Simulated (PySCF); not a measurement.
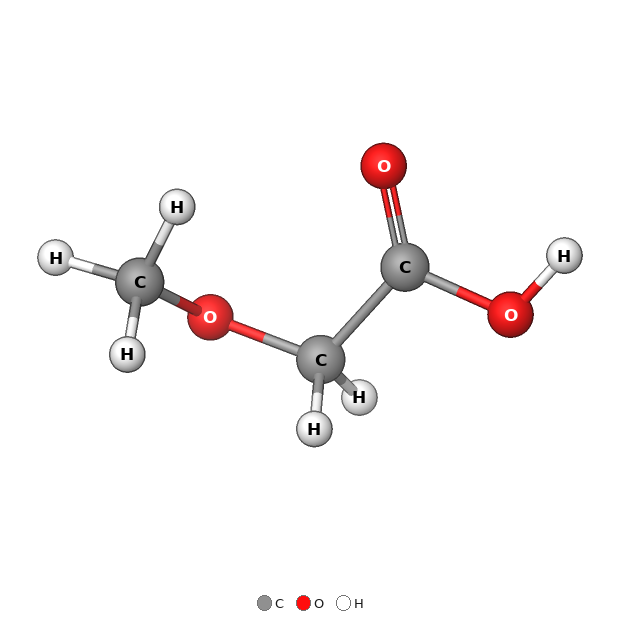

The computed structure is the end point of a GFN2-xTB optimisation. No frequency run is at hand to confirm it as a minimum. Properties computed with B3LYP/pcJ-1, gas phase (PySCF 2.14.0).

What does the calculation give?

The species is C3H6O3 (`COCC(=O)O`).
- dipole moment: 2.01 D
- HOMO energy (Kohn–Sham orbital): −7.28 eV
- LUMO energy (Kohn–Sham orbital): −0.13 eV
- HOMO–LUMO gap: 7.14 eV

Cost: the B3LYP/pcJ-1 indirect spin-spin coupling run behind this (12 atoms in its input) took 19 s of wall time on one thread (processor not recorded).
